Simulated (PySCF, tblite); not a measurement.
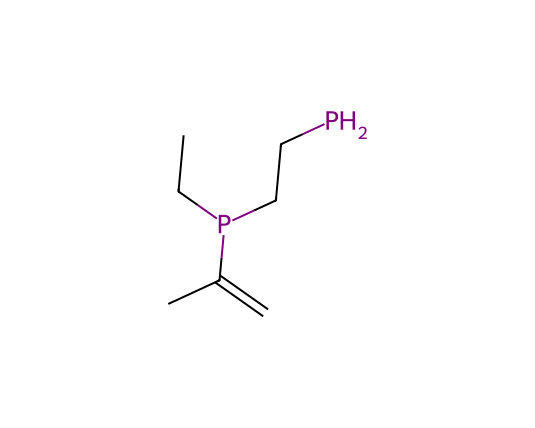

A structural formula.

Question: Give its SMILES.

Answer: C=C(C)P(CC)CCP

Question: What is the molecular formula?

Answer: C7H16P2.

Question: An optimisation with GFN2-xTB gave a structure of which point group?

Answer: C1. Other conformers may differ.

The parts below concern this one geometry. Atoms keep their numbers from picture to picture. The computed structure is the end point of a GFN2-xTB optimisation. A GFN2-xTB frequency run at this geometry shows a minimum.

### Electronic properties

A GFN2-xTB frequency run at this geometry shows a minimum. Method: PBE0/pcSseg-1, gas phase (PySCF 2.14.0).

Question: Estimate the dipole moment.

Answer: 0.85 D.

Question: What is the HOMO–LUMO gap?

Answer: 6.52 eV.

Question: Give the HOMO energy (Kohn–Sham orbital) at this level.

Answer: −6.60 eV.

### NMR shielding

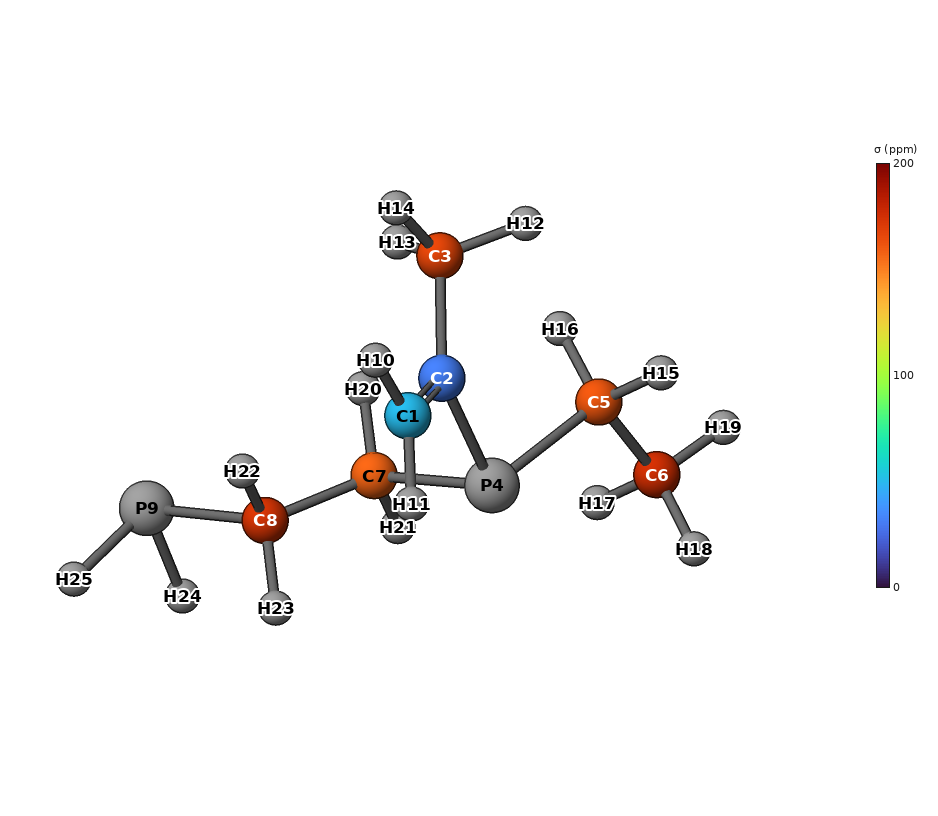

Atoms are coloured by their isotropic NMR shieldings (C only, the others grey). A GFN2-xTB frequency run at this geometry shows a minimum. Level of theory: GIAO PBE0/pcSseg-1 NMR shielding, non-relativistic, gas phase (PySCF 2.14.0).

Question: Which C atom is the most shielded (lowest chemical shift)?

Answer: C6 (174.4 ppm).

Question: Which C atom is the least shielded (highest chemical shift)?

Answer: C2 (31.9 ppm).

Question: How wide is the range of C shifts?

Answer: 142.5 ppm.

Give the isotropic NMR shieldings of the C atoms atom by atom.

```
atom  σ (ppm)
  C1     50.4
  C2     31.9
  C3    165.8
  C5    160.8
  C6    174.4
  C7    156.6
  C8    171.9
```

### Charges

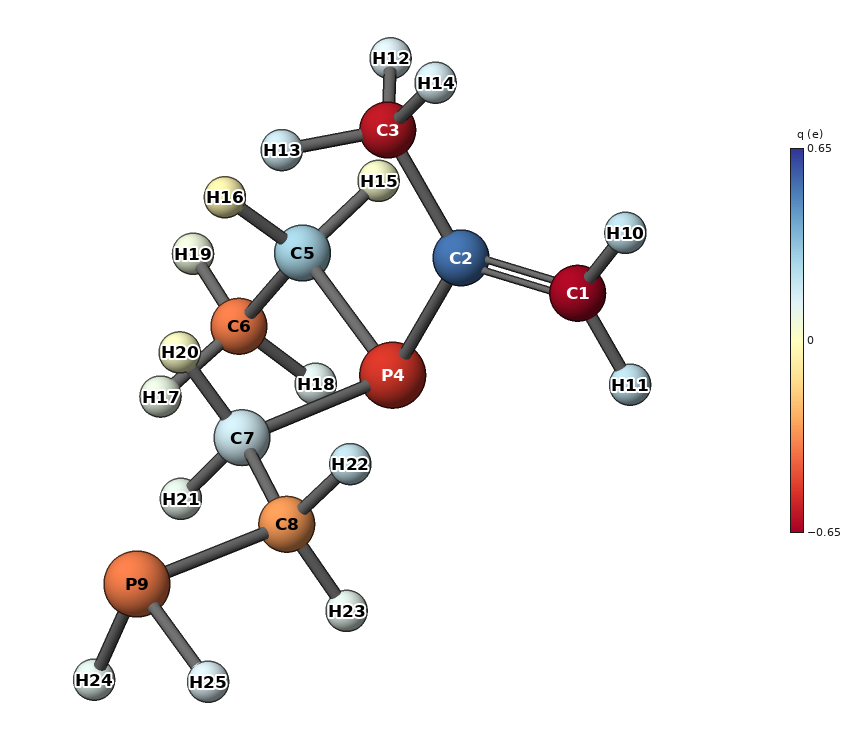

Atoms are coloured by their ESP-fitted charges. A GFN2-xTB frequency run at this geometry shows a minimum. Method: PBE0/pcSseg-1, gas phase (PySCF 2.14.0).

Give the ESP-fitted charges atom by atom.

```
atom  value (e)
  C1      −0.62
  C2       0.51
  C3      −0.58
  P4      −0.50
  C5       0.26
  C6      −0.35
  C7       0.16
  C8      −0.29
  P9      −0.35
 H10       0.20
 H11       0.20
 H12       0.13
 H13       0.17
 H14       0.14
 H15       0.03
 H16      −0.04
 H17       0.09
 H18       0.12
 H19       0.07
 H20       0.01
 H21       0.10
 H22       0.19
 H23       0.10
 H24       0.11
 H25       0.13
```

The geometry is semi-empirical. Around P such bond lengths and angles can be off by a tenth of an ångström or more and by several degrees, and values that hang on the shape move with them.

Wall times with 25 atoms in the input: PBE0/pcSseg-1 NMR shielding in PySCF, 85 s, on one thread of Arm Neoverse V2. The hosts were shared with other jobs, which can slow a run.
